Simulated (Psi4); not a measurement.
# B3LYP/6-31G(d) (spherical functions) run of C2H4O2 (acetic acid)

What is the vertical ionisation energy of C2H4O2 (acetic acid) at B3LYP/6-31G* (spherical functions)? 

The calculation is run with Psi4 1.11.

2 further runs of the same task are left out: 2 set aside as unsound or not needed.

### Step 1. Starting point

The species is C2H4O2 (8 atoms), meant as a singlet with charge 0. As SMILES, `CC(=O)O`. Geometry: relaxed at PBE0-D4/def2-TZVP. This is one conformer, not always the lowest.

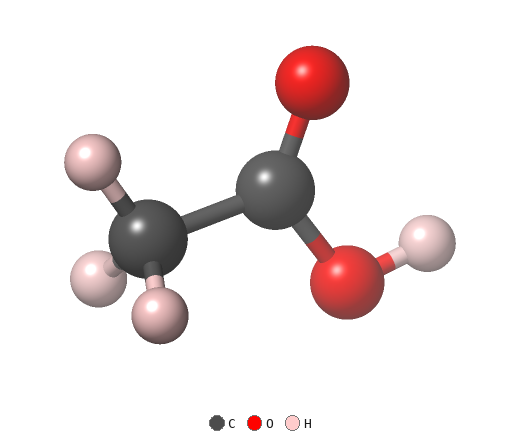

Viewed from a chosen angle; carbon dark grey, oxygen red, hydrogen pink.

### Step 2. Energy and gradient at B3LYP/6-31G(d) (spherical functions)

c2h4o2.json reads:

```json
{
  "schema_name": "qcschema_input",
  "schema_version": 1,
  "molecule": {
    "schema_name": "qcschema_molecule",
    "schema_version": 2,
    "symbols": ["C", "C", "O", "O", "H", "H", "H", "H"],
    "geometry": [-0.02740103, 1.75763427, -0.4512666, 0.55274489, -0.89648607, 0.32578878, 2.59516089, -1.70245427, 0.89270662, -1.5352135, -2.35063033, 0.32465495, -0.85680182, 1.76594906, -2.34004786, -1.4206961, 2.57191726, 0.83355819, 1.69508433, 2.87502933, -0.42896783, -1.00287765, -4.02114822, 0.8431958],
    "molecular_charge": 0,
    "molecular_multiplicity": 1,
    "fix_symmetry": "c1",
    "fix_com": true,
    "fix_orientation": true
  },
  "driver": "gradient",
  "model": {
    "method": "b3lyp",
    "basis": "6-31G*"
  },
  "keywords": {
    "puream": true,
    "e_convergence": 1e-09,
    "d_convergence": 1e-08,
    "scf_type": "pk",
    "dft_radial_points": 99,
    "dft_spherical_points": 590
  }
}
```

Started as:

```bash
$ psi4 --qcschema c2h4o2.json -n 1 --memory 1600MB
```

stdout:

```text
[...]
  Running in c1 symmetry.
[...]
  Nuclear repulsion =  121.695256611981378
[...]
  Multiplicity = 1
[...]
  Nalpha       = 16
  Nbeta        = 16
[...]
    Number of basis functions: 64
[...]
   @RKS iter   1:  -228.80762443570640   -2.10095e-01   1.24732e-02 ADIIS/DIIS
[...]
   @RKS iter  11:  -229.07707985742249   -2.92744e-12   8.37490e-09 DIIS
[...]
    Orbital Energies [Eh]
    ---------------------
    Doubly Occupied:
       1A    -19.187747     2A    -19.132622     3A    -10.316218
       4A    -10.189192     5A     -1.109678     6A     -1.016833
       7A     -0.760947     8A     -0.612781     9A     -0.488275
      10A     -0.475943    11A     -0.470139    12A     -0.412911
      13A     -0.392423    14A     -0.392342    15A     -0.318458
      16A     -0.273817
[...]
  @RKS Final Energy:  -229.07707985742249
   => Energetics <=
    Nuclear Repulsion Energy =            121.6952566119813781
    One-Electron Energy =                -553.2649376135061630
    Two-Electron Energy =                 226.4088021878274049
    DFT Exchange-Correlation Energy =     -23.9162010437251347
    Empirical Dispersion Energy =           0.0000000000000000
    VV10 Nonlocal Energy =                  0.0000000000000000
    Total Energy =                       -229.0770798574224898
[...]
 Multipole Moments:
 ------------------------------------------------------------------------------------
     Multipole            Electronic (a.u.)      Nuclear  (a.u.)        Total (a.u.)
 ------------------------------------------------------------------------------------
 L = 1.  Multiply by 2.5417464519 to convert [e a0] to [Debye]
 Dipole X            :        -10.6329425           10.0463510           -0.5865915
 Dipole Y            :         24.2137610          -24.0660402            0.1477209
 Dipole Z            :         -8.0353921            7.8937639           -0.1416282
 Magnitude           :                                                    0.6212645
[...]
  -Total Gradient:
     Atom            X                  Y                   Z
    ------   -----------------  -----------------  -----------------
       1        0.002026867899    -0.004045793808     0.001405574540
       2        0.006259132144    -0.004650392126     0.002299803501
       3       -0.018598398020     0.007161709484    -0.005120717809
       4        0.012163546827    -0.001276052214     0.002479953719
       5        0.000919210484    -0.000859817404     0.002256596912
       6        0.001548477391    -0.001739094828    -0.001182060576
       7       -0.001789536240    -0.001565061713     0.000081503244
       8       -0.002528638723     0.006973134289    -0.002220186695
[...]
```

The result, in JSON:

```text
{
 "driver": "gradient",
 "model": {
  "method": "b3lyp",
  "basis": "6-31G*"
 },
 "success": true,
 "return_result": [0.0020268678988803754, -0.004045793808360245, 0.0014055745396621042, 0.00625913214444071, -0.004650392126262531, 0.0022998035012577467, -0.018598398020219953, 0.007161709484107631, -0.00512071780897061, 0.012163546827274774, -0.0012760522143398303, 0.002479953718866515, 0.0009192104835678144, -0.0008598174035539457, 0.0022565969118051032, 0.0015484773905201643, -0.0017390948282479113, -0.0011820605760180514, -0.001789536240008549, -0.0015650617131550554, 8.150324411882208e-05, -0.002528638722689165, 0.006973134289417593, -0.0022201866953655003],
 "properties": {
  "calcinfo_nbasis": 64,
  "calcinfo_nmo": 64,
  "calcinfo_nalpha": 16,
  "calcinfo_nbeta": 16,
  "calcinfo_natom": 8,
  "nuclear_repulsion_energy": 121.69525661198138,
  "return_energy": -229.0770798574225,
  "return_gradient": [0.0020268678988803754, -0.004045793808360245, 0.0014055745396621042, 0.00625913214444071, -0.004650392126262531, 0.0022998035012577467, -0.018598398020219953, 0.007161709484107631, -0.00512071780897061, 0.012163546827274774, -0.0012760522143398303, 0.002479953718866515, 0.0009192104835678144, -0.0008598174035539457, 0.0022565969118051032, 0.0015484773905201643, -0.0017390948282479113, -0.0011820605760180514, -0.001789536240008549, -0.0015650617131550554, 8.150324411882208e-05, -0.002528638722689165, 0.006973134289417593, -0.0022201866953655003],
  "scf_one_electron_energy": -553.2649376135062,
  "scf_two_electron_energy": 226.4088021878274,
  "scf_xc_energy": -23.916201043725135,
  "scf_dipole_moment": [-0.5865914643997616, 0.14772086808238782, -0.14162817709910502],
  "scf_total_energy": -229.0770798574225,
  "scf_total_gradient": [0.0020268678988803754, -0.004045793808360245, 0.0014055745396621042, 0.00625913214444071, -0.004650392126262531, 0.0022998035012577467, -0.018598398020219953, 0.007161709484107631, -0.00512071780897061, 0.012163546827274774, -0.0012760522143398303, 0.002479953718866515, 0.0009192104835678144, -0.0008598174035539457, 0.0022565969118051032, 0.0015484773905201643, -0.0017390948282479113, -0.0011820605760180514, -0.001789536240008549, -0.0015650617131550554, 8.150324411882208e-05, -0.002528638722689165, 0.006973134289417593, -0.0022201866953655003],
  "scf_iterations": 11
 }
}
```

Run time: 14 s. Hardware: 1 thread of Intel Xeon Platinum 8488C (Sapphire Rapids), shared host; peak memory 1 GiB.

### Step 3. The doublet cation

c2h4o2.py reads:

```python
import psi4

psi4.set_memory('1600 MB')
psi4.set_num_threads(1)
psi4.core.set_output_file('c2h4o2.out', False)

geom = psi4.geometry("""
1 2
C     -0.02740103     1.75763427    -0.45126660
C      0.55274489    -0.89648607     0.32578878
O      2.59516089    -1.70245427     0.89270662
O     -1.53521350    -2.35063033     0.32465495
H     -0.85680182     1.76594906    -2.34004786
H     -1.42069610     2.57191726     0.83355819
H      1.69508433     2.87502933    -0.42896783
H     -1.00287765    -4.02114822     0.84319580
units au
symmetry c1
""")

options = {'basis': '6-31G*', 'reference': 'uks', 'puream': True, 'e_convergence': 1e-09, 'd_convergence': 1e-08, 'scf_type': 'pk', 'dft_radial_points': 99, 'dft_spherical_points': 590, 'maxiter': 200}
psi4.set_options(options)

e, wfn = psi4.gradient('b3lyp', return_wfn=True)
psi4.oeprop(wfn, 'WIBERG_LOWDIN_INDICES', 'MAYER_INDICES', 'MULLIKEN_CHARGES', title='B3LYP')
print('gradient / Eh bohr^-1')
print(e.np.round(6))
print(f'energy = {wfn.energy():.10f} Eh')
```

Started as:

```bash
$ python c2h4o2.py
```

c2h4o2.out (excerpt; [...] marks lines left out):

```text
[...]
  Running in c1 symmetry.
[...]
  Nuclear repulsion =  121.695256611981378
[...]
  Multiplicity = 2
[...]
  Nalpha       = 16
  Nbeta        = 15
[...]
    Number of basis functions: 64
[...]
   @UKS iter   1:  -228.54597471467301    5.15543e-02   8.94661e-03 ADIIS/DIIS
[...]
   @UKS iter  14:  -228.69063045177236   -1.22213e-12   4.47966e-09 DIIS
[...]
   @S^2 Observed:                7.549411233E-01
[...]
  @UKS Final Energy:  -228.69063045177236
   => Energetics <=
    Nuclear Repulsion Energy =            121.6952566119813781
    One-Electron Energy =                -543.4703997607512065
    Two-Electron Energy =                 216.6716601073723609
    DFT Exchange-Correlation Energy =     -23.5871474103749179
    Empirical Dispersion Energy =           0.0000000000000000
    VV10 Nonlocal Energy =                  0.0000000000000000
    Total Energy =                       -228.6906304517723640
[...]
 Multipole Moments:
 ------------------------------------------------------------------------------------
     Multipole            Electronic (a.u.)      Nuclear  (a.u.)        Total (a.u.)
 ------------------------------------------------------------------------------------
 L = 1.  Multiply by 2.5417464519 to convert [e a0] to [Debye]
 Dipole X            :          1.3590726           -1.5016879           -0.1426153
 Dipole Y            :         -3.1731615            3.2727274            0.0995659
 Dipole Z            :          1.0470922           -1.0977640           -0.0506718
 Magnitude           :                                                    0.1811632
[...]
  -Total Gradient:
     Atom            X                  Y                   Z
    ------   -----------------  -----------------  -----------------
       1       -0.019513764110    -0.015999673695     0.000621732945
       2        0.099982468573    -0.013985818026     0.021295067031
       3       -0.052934273254     0.016500200117    -0.013581598931
       4       -0.034759882555    -0.014369989224    -0.002519120836
       5       -0.001148347734     0.007370448267     0.005706938116
       6        0.001396541245     0.003756263732    -0.008513896406
       7       -0.001270618655    -0.006125779975     0.001331850589
       8        0.008248164802     0.022853019337    -0.004340581515
[...]
  Mulliken Charges: (a.u.)
   Center  Symbol    Alpha    Beta     Spin     Total
       1     C     3.32274  3.21106  0.11168 -0.53379
[...]
```

On the terminal:

```text
gradient / Eh bohr^-1
[[-0.019514 -0.016     0.000622]
 [ 0.099982 -0.013986  0.021295]
 [-0.052934  0.0165   -0.013582]
 [-0.03476  -0.01437  -0.002519]
 [-0.001148  0.00737   0.005707]
 [ 0.001397  0.003756 -0.008514]
 [-0.001271 -0.006126  0.001332]
 [ 0.008248  0.022853 -0.004341]]
energy = -228.6906304518 Eh
```

It took 24 s on 1 thread of Intel Xeon Platinum 8488C (Sapphire Rapids), shared host; peak memory 1 GiB.

### Step 4. What came out

Level: B3LYP/6-31G* (spherical functions).

```
                                          quantity          value
                      singlet C2H4O2: total energy  -229.07708 Eh
                     singlet C2H4O2: dipole moment         1.58 D
                       singlet C2H4O2: HOMO energy       -7.45 eV
                       singlet C2H4O2: LUMO energy        0.41 eV
                     singlet C2H4O2: HOMO–LUMO gap        7.86 eV
          singlet C2H4O2: largest force on an atom     1.058 eV/Å
                      doublet cation: total energy  -228.69063 Eh
doublet cation: HOMO energy (highest over α and β)      -17.08 eV
 doublet cation: LUMO energy (lowest over α and β)      -13.54 eV
                              doublet cation: ⟨S²⟩          0.755
          doublet cation: largest force on an atom     5.306 eV/Å
vertical ionisation energy (to the doublet cation)      10.516 eV
```

The vertical ionisation energy comes to 10.52 eV (243 kcal/mol). The largest force (singlet C2H4O2) is 1.06 eV/Å: the shape isn't a stationary point for this species at this level. The negative HOMO energy of the first species, 7.45 eV, lies 3.06 eV below that difference. Mulliken charges (doublet cation) run from -0.53 on C1 to +0.63 on C2; they depend strongly on the basis.
